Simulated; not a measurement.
# MgSe (001) on Ir(100): work function and capacitance

How does MgSe (001) on Ir(100) act as a gate dielectric or work-function layer?

Main program and level: unnamed code; plane-wave DFT, PBE, built-in PAW.

## Step 1: Starting point

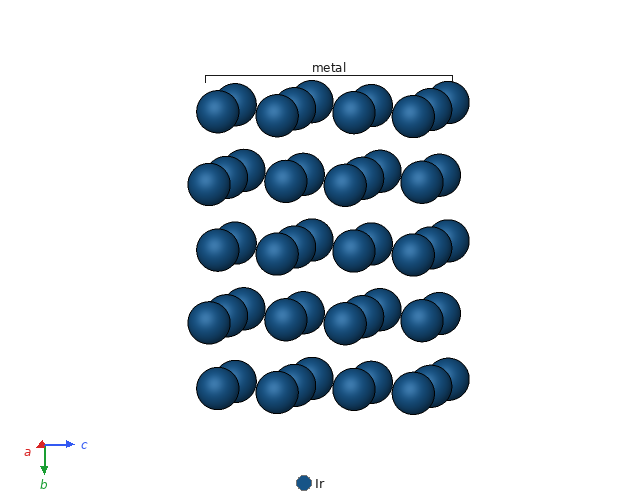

The cell as given, from the side, with the c axis across the page (iridium blue). 2×2×1 cells are drawn. Some periodic images of atoms are drawn too.

The cell holds 8 atoms: 8 Ir. Its edges and angles: a = 3.861 Å, b = 3.861 Å, c = 23.735 Å, α = 90.0°, β = 90.0°, γ = 90.0°. Vacuum lies along c.

## Step 2: The bare metal

The metal alone, strained to the film's lattice, gives the work function from which the change is counted. The dipole correction removes the false field that a one-sided slab makes across the periodic vacuum, so each face gets a flat vacuum level of its own.

The input, input.yaml:

```yaml
crystal:
  lattice:
    - [3.86080303, 0.0, 0.0]
    - [0.0, 3.86080303, 0.0]
    - [0.0, 0.0, 23.7351574672]
  atoms:
    - { symbol: Ir, position: [0.0, 0.5, 0.3791843392] }
    - { symbol: Ir, position: [0.5, 0.0, 0.3791843392] }
    - { symbol: Ir, position: [0.0, 0.0, 0.4597281131] }
    - { symbol: Ir, position: [0.5, 0.5, 0.4597281131] }
    - { symbol: Ir, position: [0.0, 0.5, 0.5402718869] }
    - { symbol: Ir, position: [0.5, 0.0, 0.5402718869] }
    - { symbol: Ir, position: [0.0, 0.0, 0.6208156608] }
    - { symbol: Ir, position: [0.5, 0.5, 0.6208156608] }
kpoints:
  mp_grid: { grid: [10, 10, 1] }
hamiltonian:
  xc: pbe
scf:
  occupations: { method: fermi_dirac, width: 0.1 }
  convergence: { dr2_threshold: 1.0e-09 }
efield:
  axis: 3
  dipole_correction: true
  ramp_position: 0.97
  ramp_width: 0.06
relax:
  f_tol: 0.01
  max_steps: 90
  constraints: [{ sites: [0, 1, 2, 3] }]
output:
  write_potential: true
  write_density: true
  volumetric_format: npy
```

On the command line:

```bash
$ dft run input.yaml --threads 4 --pin off --max-ram 12288MiB --backend cpu --events-out ev --progress --plain --runs-dir out
```

Numbers of over 12 decimals in the logs are rounded to 6 here.

What it wrote:

```text
Engine: dft, aarch64-unknown-linux-gnu
Pseudopotentials: kind: paw
Pseudopotential: Ir, paw, valence charge 17, recommended cutoff 420 eV (normal), Ir.paw
Functional definition: PBE
  parameter kappa = 0.804
  parameter beta = 0.066725
  exchange = pbe_x(kappa = kappa, mu = beta*pi^2/3)
  correlation = pbe_c(beta = beta)
Crystal: 8 atoms, lattice volume = 353.792 Å³
Basis set: ecut = 420 eV, 6967 PW (Γ), exchange–correlation on 54×54×320 points (8 copies of the dense FFT grid, shifted against one another)
Bands: 82, of which v1, the nominal top of the filled ones, is band 68 counted from 1 (67 counted from 0)
Symmetry: 16 space group operations
k-points: 21 of 100
Non-local potential: Ir, projectors of the file, l = 0: 3, l = 1: 2, l = 2: 2, l = 3: 1
PAW form: soft (Blöchl's): semilocal exchange-correlation on the pseudo side does not see the compensation charge
PAW one-centre angular grid: Ir, 590 points (default); XC on 64 Gauss nodes
Initial density: superposition of atomic densities (neutral atoms: chi_scale 0, normalization atom), corrected by the library's trained network
Initial wavefunctions: pseudopotential atomic-orbital guess
Functional: x = pbe(κ = 0.804, μ = 0.219515), c = pbe(β = 0.066725)
SCF iter   1: F=—  HF=-95477.129299 eV  |F-HF|=—  |Δ(HF+E_count)|=         —  Δρ=6.95e-3  dr2=1.28e0  ethr=1.77e-3  p=0.000 e·Å  D=4.91e-14 V/Å  ΔV_dip=-0.00 eV  dr2_dipole=8.88e-7  V_vac-E_F(+/−)=5.13/5.13 eV  ⟨swp⟩=7.9  Hψ=7334  notcnv=0  defer=4
efield: sawtooth ramp at fractional position 0.9700 (set: `efield.ramp_position`, or a place that a band, a saddle search or an elastic batch's reference lends), width 0.0600; the density the first Hamiltonian is built on has a dipole p = 0.000 e·Å; the dipole correction subtracts the counter field D = 4.91e-14 V/Å, which shifts the + side's vacuum level by -0.00 eV against the − side's; the planar-averaged density in the ramp window peaks in size at 2.2e-6 e/Å³
preconditioner: auto → LDOS  [metal: Δε(μ)=0.027 eV  Ē_g=5.850 eV  σ=0.100 eV  W_gap=0.07  n_scr=80 (ndim 8)  ℏωp=16.8 eV  f_vac=0.604  D(μ)=11.58/eV (n_scr^D=90)  β→1.0]
SCF iter   2: F=—  HF=-95477.097268 eV  |F-HF|=—  |Δ(HF+E_count)|=   3.20e-2  Δρ=3.66e-3  dr2=8.14e-2  ethr=9.38e-4  p=-0.000 e·Å  D=-2.85e-5 V/Å  ΔV_dip=0.00 eV  dr2_dipole=1.07e-6  V_vac-E_F(+/−)=5.47/5.47 eV  ⟨swp⟩=2.9  Hψ=2385  notcnv=0  defer=16
SCF iter   3: F=—  HF=-95477.091134 eV  |F-HF|=—  |Δ(HF+E_count)|=   6.13e-3  Δρ=1.76e-3  dr2=3.44e-2  ethr=5.98e-5  p=-0.000 e·Å  D=-1.23e-5 V/Å  ΔV_dip=0.00 eV  dr2_dipole=1.13e-8  V_vac-E_F(+/−)=5.44/5.44 eV  ⟨swp⟩=3.3  Hψ=3536  notcnv=0  defer=16
SCF iter   4: F=—  HF=-95477.084842 eV  |F-HF|=—  |Δ(HF+E_count)|=   6.29e-3  Δρ=3.13e-4  dr2=5.73e-4  ethr=2.53e-5  p=-0.000 e·Å  D=-7.83e-6 V/Å  ΔV_dip=0.00 eV  dr2_dipole=2.05e-8  V_vac-E_F(+/−)=5.50/5.50 eV  ⟨swp⟩=2.0  Hψ=2546  notcnv=0  defer=16
SCF iter   5: F=—  HF=-95477.084840 eV  |F-HF|=—  |Δ(HF+E_count)|=   1.72e-6  Δρ=1.40e-4  dr2=2.40e-4  ethr=4.21e-7  p=-0.000 e·Å  D=-6.03e-6 V/Å  ΔV_dip=0.00 eV  dr2_dipole=2.95e-9  V_vac-E_F(+/−)=5.52/5.52 eV  ⟨swp⟩=3.0  Hψ=3381  notcnv=0  defer=16
SCF iter   6: F=—  HF=-95477.084829 eV  |F-HF|=—  |Δ(HF+E_count)|=   1.12e-5  Δρ=9.43e-5  dr2=6.38e-5  ethr=1.76e-7  p=-0.000 e·Å  D=-1.68e-6 V/Å  ΔV_dip=0.00 eV  dr2_dipole=5.59e-10  V_vac-E_F(+/−)=5.53/5.53 eV  ⟨swp⟩=2.0  Hψ=2448  notcnv=0  defer=16
SCF iter   7: F=—  HF=-95477.084874 eV  |F-HF|=—  |Δ(HF+E_count)|=   4.55e-5  Δρ=2.18e-5  dr2=4.44e-6  ethr=4.69e-8  p=-0.000 e·Å  D=-7.04e-7 V/Å  ΔV_dip=0.00 eV  dr2_dipole=3.61e-11  V_vac-E_F(+/−)=5.54/5.54 eV  ⟨swp⟩=2.0  Hψ=2435  notcnv=0  defer=16
SCF iter   8: F=—  HF=-95477.083983 eV  |F-HF|=—  |Δ(HF+E_count)|=   8.91e-4  Δρ=3.95e-6  dr2=1.04e-7  ethr=3.26e-9  p=-0.000 e·Å  D=-2.83e-7 V/Å  ΔV_dip=0.00 eV  dr2_dipole=3.25e-13  V_vac-E_F(+/−)=5.54/5.54 eV  ⟨swp⟩=2.5  Hψ=3140  notcnv=0  defer=14
SCF iter   9: F=—  HF=-95477.083983 eV  |F-HF|=—  |Δ(HF+E_count)|=   9.91e-8  Δρ=1.65e-6  dr2=1.54e-8  ethr=7.63e-11  p=-0.000 e·Å  D=-1.67e-7 V/Å  ΔV_dip=0.00 eV  dr2_dipole=5.94e-13  V_vac-E_F(+/−)=5.54/5.54 eV  ⟨swp⟩=2.7  Hψ=3223  notcnv=0  defer=14
SCF iter  10: F=—  HF=-95477.083983 eV  |F-HF|=—  |Δ(HF+E_count)|=   1.31e-8  Δρ=4.84e-7  dr2=1.42e-9  ethr=1.13e-11  p=-0.000 e·Å  D=-7.37e-8 V/Å  ΔV_dip=0.00 eV  dr2_dipole=2.98e-14  V_vac-E_F(+/−)=5.54/5.54 eV  ⟨swp⟩=2.9  Hψ=3338  notcnv=0  defer=14
SCF iter  11: F=-95477.083983 eV  HF=-95477.083983 eV  |F-HF|=8.15e-10  |Δ(HF+E_count)|=   2.21e-9  Δρ=1.17e-7  dr2=7.06e-11  ethr=1.00e-12  p=-0.000 e·Å  D=-3.32e-8 V/Å  ΔV_dip=0.00 eV  dr2_dipole=8.53e-15  V_vac-E_F(+/−)=5.54/5.54 eV  ⟨swp⟩=8.8  Hψ=10198  notcnv=0
SCF 1 converged in 11 iterations: F = -95477.083983 eV  dr2 = 7.06e-11
  greatest PAW one-centre occupation: 1.000 electrons in one spin orbital (limit 2), on the Ir atom at site 5 (counted from 0), in its partial waves of l = 0
relax step   1: F+E_penalty+E_count = -95477.08398306 eV  Δ(F+E_penalty+E_count) = +0.000e0 eV  max|allowed force component| = 8.853e-1 eV/Å  Δτ_max = 0.0000 Å  (11 SCF iters, accepted)
Initial density: handed on by an earlier stage of this run
Initial wavefunctions: those handed on with the density
iter 1 solved again at ethr=3.93e-4 eV; its pass at ethr=3.10e-3 eV (dr2=5.34e-1 eV) is discarded
SCF iter   1: F=—  HF=-95477.122938 eV  |F-HF|=—  |Δ(HF+E_count)|=         —  Δρ=5.59e-3  dr2=5.00e-1  ethr=3.93e-4  p=-0.000 e·Å  D=-1.77e-8 V/Å  ΔV_dip=0.00 eV  dr2_dipole=1.51e-1  V_vac-E_F(+/−)=5.50/5.50 eV  ⟨swp⟩=2.0  Hψ=6112  notcnv=0  defer=15
efield: sawtooth ramp at fractional position 0.9700 (set: `efield.ramp_position`, or a place that a band, a saddle search or an elastic batch's reference lends), width 0.0600; the density the first Hamiltonian is built on has a dipole p = -0.000 e·Å; the dipole correction subtracts the counter field D = -1.77e-8 V/Å, which shifts the + side's vacuum level by +0.00 eV against the − side's; the planar-averaged density in the ramp window peaks in size at 4.6e-6 e/Å³
preconditioner: auto → LDOS  [metal: Δε(μ)=0.010 eV  Ē_g=5.994 eV  σ=0.100 eV  W_gap=0.02  n_scr=80 (ndim 8)  ℏωp=16.8 eV  f_vac=0.606  D(μ)=11.60/eV (n_scr^D=98)  β→1.0]
SCF iter   2: F=—  HF=-95477.121353 eV  |F-HF|=—  |Δ(HF+E_count)|=   1.58e-3  Δρ=3.03e-3  dr2=7.09e-2  ethr=3.68e-4  p=0.005 e·Å  D=2.71e-3 V/Å  ΔV_dip=-0.06 eV  dr2_dipole=1.99e-4  V_vac-E_F(+/−)=5.52/5.58 eV  ⟨swp⟩=2.5  Hψ=2752  notcnv=0  defer=15
[...]
SCF iter   8: F=—  HF=-95477.139420 eV  |F-HF|=—  |Δ(HF+E_count)|=   4.36e-8  Δρ=1.35e-6  dr2=9.62e-9  ethr=1.24e-10  p=0.001 e·Å  D=5.76e-4 V/Å  ΔV_dip=-0.01 eV  dr2_dipole=2.57e-11  V_vac-E_F(+/−)=5.56/5.57 eV  ⟨swp⟩=2.6  Hψ=2875  notcnv=0  defer=14
SCF iter   9: F=—  HF=-95477.139420 eV  |F-HF|=—  |Δ(HF+E_count)|=   4.07e-8  Δρ=4.68e-7  dr2=1.69e-9  ethr=1.00e-12  p=0.001 e·Å  D=5.80e-4 V/Å  ΔV_dip=-0.01 eV  dr2_dipole=1.32e-10  V_vac-E_F(+/−)=5.56/5.57 eV  ⟨swp⟩=10.1  Hψ=12037  notcnv=0
SCF iter  10: F=-95477.139420 eV  HF=-95477.139420 eV  |F-HF|=3.10e-9  |Δ(HF+E_count)|=   1.39e-8  Δρ=1.84e-7  dr2=2.62e-10  ethr=1.00e-12  p=0.001 e·Å  D=5.82e-4 V/Å  ΔV_dip=-0.01 eV  dr2_dipole=7.28e-11  V_vac-E_F(+/−)=5.56/5.57 eV  ⟨swp⟩=9.0  Hψ=10191  notcnv=0
SCF 3 converged in 10 iterations: F = -95477.139420 eV  dr2 = 2.62e-10
relax step   3: F+E_penalty+E_count = -95477.13942002 eV  Δ(F+E_penalty+E_count) = -3.858e-2 eV  max|allowed force component| = 4.545e-2 eV/Å  Δτ_max = 0.0375 Å  (10 SCF iters, accepted)
[...]
relax step   4: F+E_penalty+E_count = -95477.13864752 eV  Δ(F+E_penalty+E_count) = +7.725e-4 eV  max|allowed force component| = 5.107e-2 eV/Å  Δτ_max = 0.0160 Å  (8 SCF iters, rejected (line search))
SCF iter   1: F=—  HF=-95477.140825 eV  |F-HF|=—  |Δ(HF+E_count)|=         —  Δρ=6.90e-4  dr2=7.88e-3  ethr=5.20e-5  p=0.001 e·Å  D=6.21e-4 V/Å  ΔV_dip=-0.01 eV  dr2_dipole=2.56e-3  V_vac-E_F(+/−)=5.55/5.56 eV  ⟨swp⟩=2.1  Hψ=3192  notcnv=0  defer=15
efield: sawtooth ramp at fractional position 0.9700 (set: `efield.ramp_position`, or a place that a band, a saddle search or an elastic batch's reference lends), width 0.0600; the density the first Hamiltonian is built on has a dipole p = 0.001 e·Å; the dipole correction subtracts the counter field D = 6.21e-4 V/Å, which shifts the + side's vacuum level by -0.01 eV against the − side's; the planar-averaged density in the ramp window peaks in size at 4.3e-6 e/Å³
preconditioner: auto → LDOS  [metal: Δε(μ)=0.015 eV  Ē_g=5.949 eV  σ=0.100 eV  W_gap=0.04  n_scr=80 (ndim 8)  ℏωp=16.8 eV  f_vac=0.605  D(μ)=11.73/eV (n_scr^D=98)  β→1.0]
SCF iter   2: F=—  HF=-95477.140548 eV  |F-HF|=—  |Δ(HF+E_count)|=   2.76e-4  Δρ=1.89e-4  dr2=8.45e-4  ethr=5.79e-6  p=0.001 e·Å  D=5.28e-4 V/Å  ΔV_dip=-0.01 eV  dr2_dipole=2.48e-4  V_vac-E_F(+/−)=5.55/5.57 eV  ⟨swp⟩=2.0  Hψ=2745  notcnv=0  defer=15
SCF iter   3: F=—  HF=-95477.140547 eV  |F-HF|=—  |Δ(HF+E_count)|=   1.64e-6  Δρ=1.45e-4  dr2=1.58e-4  ethr=6.21e-7  p=0.001 e·Å  D=5.70e-4 V/Å  ΔV_dip=-0.01 eV  dr2_dipole=2.06e-7  V_vac-E_F(+/−)=5.55/5.57 eV  ⟨swp⟩=2.1  Hψ=2705  notcnv=0  defer=15
SCF iter   4: F=—  HF=-95477.140519 eV  |F-HF|=—  |Δ(HF+E_count)|=   2.74e-5  Δρ=3.11e-5  dr2=8.70e-6  ethr=1.16e-7  p=0.001 e·Å  D=5.31e-4 V/Å  ΔV_dip=-0.01 eV  dr2_dipole=3.02e-7  V_vac-E_F(+/−)=5.55/5.57 eV  ⟨swp⟩=2.9  Hψ=3268  notcnv=0  defer=15
SCF iter   5: F=—  HF=-95477.139666 eV  |F-HF|=—  |Δ(HF+E_count)|=   8.54e-4  Δρ=9.79e-6  dr2=5.28e-7  ethr=6.40e-9  p=0.001 e·Å  D=5.70e-4 V/Å  ΔV_dip=-0.01 eV  dr2_dipole=7.52e-8  V_vac-E_F(+/−)=5.55/5.57 eV  ⟨swp⟩=2.0  Hψ=2734  notcnv=0  defer=14
SCF iter   6: F=—  HF=-95477.139666 eV  |F-HF|=—  |Δ(HF+E_count)|=   5.63e-7  Δρ=3.16e-6  dr2=8.83e-8  ethr=3.88e-10  p=0.001 e·Å  D=5.76e-4 V/Å  ΔV_dip=-0.01 eV  dr2_dipole=7.63e-9  V_vac-E_F(+/−)=5.55/5.57 eV  ⟨swp⟩=2.0  Hψ=2585  notcnv=0  defer=14
SCF iter   7: F=—  HF=-95477.139666 eV  |F-HF|=—  |Δ(HF+E_count)|=   1.24e-7  Δρ=1.06e-6  dr2=5.66e-9  ethr=6.49e-11  p=0.001 e·Å  D=5.84e-4 V/Å  ΔV_dip=-0.01 eV  dr2_dipole=4.34e-11  V_vac-E_F(+/−)=5.55/5.57 eV  ⟨swp⟩=2.7  Hψ=2959  notcnv=0  defer=14
SCF iter   8: F=-95477.139666 eV  HF=-95477.139666 eV  |F-HF|=7.70e-9  |Δ(HF+E_count)|=   3.59e-9  Δρ=3.79e-7  dr2=6.64e-10  ethr=1.00e-12  p=0.001 e·Å  D=5.85e-4 V/Å  ΔV_dip=-0.01 eV  dr2_dipole=4.73e-11  V_vac-E_F(+/−)=5.55/5.57 eV  ⟨swp⟩=10.0  Hψ=11855  notcnv=0
SCF 5 converged in 8 iterations: F = -95477.139666 eV  dr2 = 6.64e-10
relax step   5: F+E_penalty+E_count = -95477.13966629 eV  Δ(F+E_penalty+E_count) = -2.463e-4 eV  max|allowed force component| = 4.541e-4 eV/Å  Δτ_max = 0.0052 Å  (8 SCF iters, accepted)
NSCF: frozen V_eff on 21 k-points
the band table was solved once a step of the walk had ended and its energy, with any forces and stress, was formed, with the checks that follow a solve (8572 applications of the Hamiltonian). They found nothing against the state; the energy, forces and stress were not computed again (output.eigenvalues in the input reference)
WARN: The output density's exchange-correlation potential varies sharply where the density is thin. Do not read a vacuum level from v_tot or v_xc, or from such a field of the output density. On a cell that repeats whose density bears no net charge and no dipole along the vacuum's axis use v_es (v_loc + v_h of the components); under efield.dipole_correction with no amplitude use v_es + v_field, which holds any externa [...]
SCF converged after 8 iterations
Free energy (F): -95477.139666 eV
Harris-Foulkes:  -95477.139666 eV  (|F-HF|=7.70e-9)
Internal energy: -95476.758066 eV  (E = F + TS)
E sigma→0 (E₀):  -95476.948866 eV
Entropy (-TS):   -0.381601 eV (-47.700 meV/atom)
Fermi energy:    4.433313 eV
Dipole field:    D = 0.000592 V/Å  (p = 0.001158 e·Å, saw-weighted, corrected)
Work function:   Φ+ = 5.5528 eV   Φ− = 5.5669 eV
Levels:          The Fermi level and band energies are counted from a zero that moves with the ramp; work functions are not
--- Per-component energies (eV) ---
  E_band       = -3493.599428
  E_kinetic    = 4969.217943
  E_local      = -216191.900925  (includes V_loc(G=0)·N_el)
  E_nonlocal   = 585.087619
  E_hartree    = 105693.357340
  E_xc         = -2133.823986
  E_vxc        = -2387.069389  (∫ρ·V_xc dr)
  E_paw        = -73787.543658  (= ΣΔE_a)
  E_vpaw       = -1855.650761  (= ΣTr[D̂ρ^β])
  E_aug_tail   = 0.000450  (compensation charges beyond the density's cutoff)
  E_efield     = 0.000000  (sawtooth field / dipole correction)
  E_vefield    = -0.000600  (∫n·V_field dr)
  E_ewald      = 85388.847151
  E_smearing   = -0.381601  (= −TS)
  E_closure    = 0.000000  (closes the sum)
  Σ components = -95477.139666   (vs F -95477.139666, Δ=0.00e0)
--- Forces (eV/Å), atoms counted from 1 ---
  atom   1  Ir     0.00000000     0.00000000     0.67752480
  atom   2  Ir     0.00000000    -0.00000000     0.67752480
  atom   3  Ir    -0.00000000     0.00000000    -0.67661374
  atom   4  Ir    -0.00000000     0.00000000    -0.67661374
  atom   5  Ir    -0.00000000    -0.00000000    -0.00045405
  atom   6  Ir    -0.00000000    -0.00000000    -0.00045405
  atom   7  Ir    -0.00000000    -0.00000000    -0.00045356
  atom   8  Ir    -0.00000000    -0.00000000    -0.00045356
  max |Σ_I F_I| component: 6.89e-6 eV/Å
--- Band table (eV; the first three rows and the last of 21) ---
  k-point 0: bands = [... 64 lower, 4.5734, 4.6251, 4.9596, 4.9658, 5.2086, 5.4691, 5.6025, 5.6025, ... 10 higher]
  k-point 1: bands = [... 64 lower, 4.4882, 4.6738, 4.8396, 4.9290, 5.2214, 5.2541, 5.3273, 5.5361, ... 10 higher]
  k-point 2: bands = [... 64 lower, 4.2123, 4.2677, 4.3301, 4.4824, 4.8049, 4.8773, 5.0316, 5.1726, ... 10 higher]
  k-point 20: bands = [... 64 lower, 4.2488, 4.2488, 4.3138, 4.3138, 5.2246, 5.2246, 5.2473, 5.2473, ... 10 higher]
--- Relaxed structure (5 steps of the walk, 4 accepted, 0 SCFs on fresh bases) ---
  F+E_penalty+E_count = -95477.13966629 eV   max|allowed force component| = 4.541e-4 eV/Å
  atoms:
    - { symbol: Ir, position: [0.0, 0.5, 0.379184] }
    - { symbol: Ir, position: [0.5, 0.0, 0.379184] }
    - { symbol: Ir, position: [0.0, 0.0, 0.459728] }
    - { symbol: Ir, position: [0.5, 0.5, 0.459728] }
    - { symbol: Ir, position: [2.478780011488999e-18, 0.5, 0.542347] }
    - { symbol: Ir, position: [0.5, 0, 0.542347] }
    - { symbol: Ir, position: [-9.772688456888036e-19, 0, 0.619997] }
    - { symbol: Ir, position: [0.5, 0.5, 0.619997] }
```

The job ended after 76 s (4 threads of Arm Neoverse V1, shared host; peak memory 1.1 GiB).

The steps of the relaxation:

```
step  energy less that of the first step (eV)  largest force component (eV/Å)
   1                                   0.0000                          0.8853
   2                                  -0.0169                          0.7305
   3                                  -0.0554                          0.0455
   4                                  -0.0547                          0.0511
   5                                  -0.0557                          0.0005
```

Relaxation step 4 was tried and not accepted.

Forces are held to the 16 operations that the run works with; a distortion that breaks them can't arise in this run.

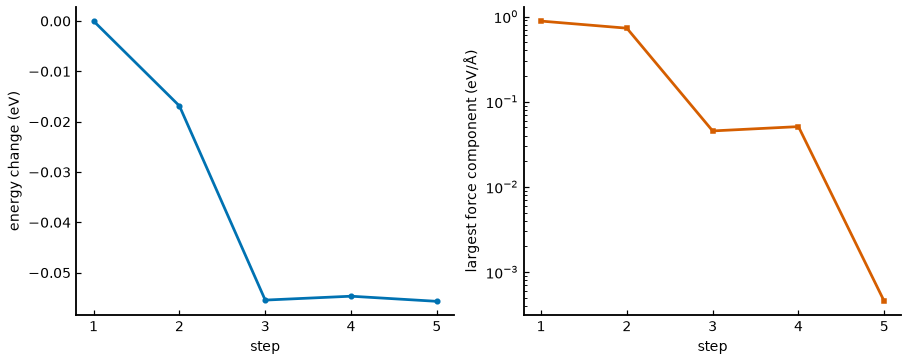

Energy and largest force along the relaxation.

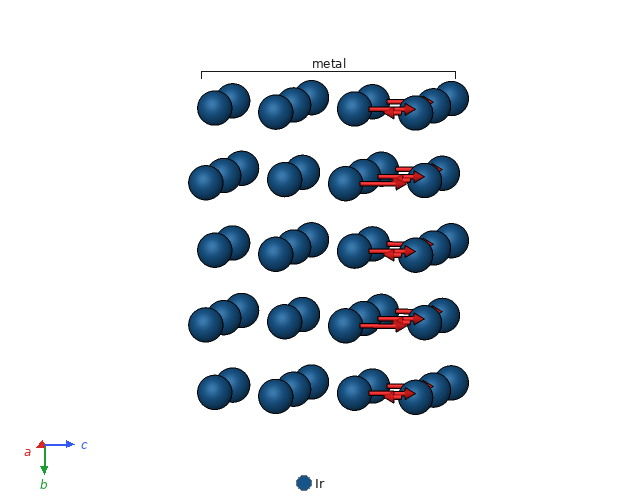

Displacements in the relaxation, exaggerated; the longest in the cell stands for 0.05 Å. 2×2×1 cells are drawn. Some periodic images of atoms are drawn too.

The atoms that moved most (Å):

| atom | dx | dy | dz | length |
| --- | --- | --- | --- | --- |
| Ir6 | 0.000 | 0.000 | 0.049 | 0.049 |
| Ir5 | 0.000 | 0.000 | 0.049 | 0.049 |
| Ir8 | 0.000 | 0.000 | -0.019 | 0.019 |
| Ir7 | 0.000 | 0.000 | -0.019 | 0.019 |

This step gave:

```yaml
energy_at_zero_smearing: -95476.9489 eV
work_function_upper_face: 5.553 eV
dipole_along_the_normal: 0.001158 e·Å
```

Running mean over 1.912 and then 2.73 Å of the planar mean; the ramp of the sawtooth is left out. The electron's electrostatic potential energy less the Fermi level by z:

```
z (Å)  electron's electrostatic potential energy less the Fermi level (eV)
    3                                                                 5.57
    4                                                                 5.57
    5                                                                 5.55
    6                                                                 5.27
    7                                                                 2.54
    8                                                                -3.59
    9                                                                -9.79
   10                                                                -12.8
   11                                                                -13.0
   12                                                                -13.1
   13                                                                -13.4
   14                                                                -12.9
   15                                                                -8.51
   16                                                                -1.78
   17                                                                 3.74
   18                                                                 5.41
   19                                                                 5.54
   20                                                                 5.55
```

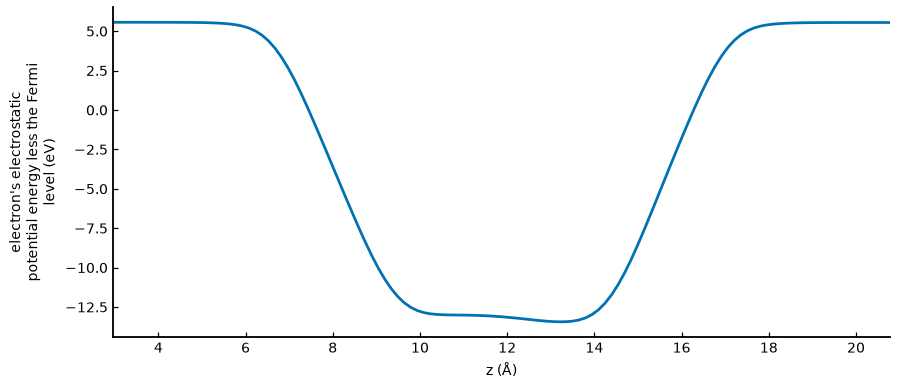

Electron's electrostatic potential energy less the Fermi level against z.

The relaxation took 5 steps and lowered the energy by 0.056 eV; the largest force on the free atoms ends at 4.5e-4 eV/Å.

The work function of the upper face is 5.55 eV.

(Part 1 of 5 ends here.)

[Logs are printed without paths, hosts, clocks, repeated set-up lines and the standing remarks that a program may print on its own settings, such as how far it seeks lower states.]

[Hosts, paths, dates, database ids (printed as entryN), source tags and the programs' standing remarks are cut or masked in the printed files.]

[Maps of the electrostatic potential energy from the program leave out the sawtooth potential of an applied field or a dipole correction, so their vacuum need not be flat; planar profiles and work functions include it.]
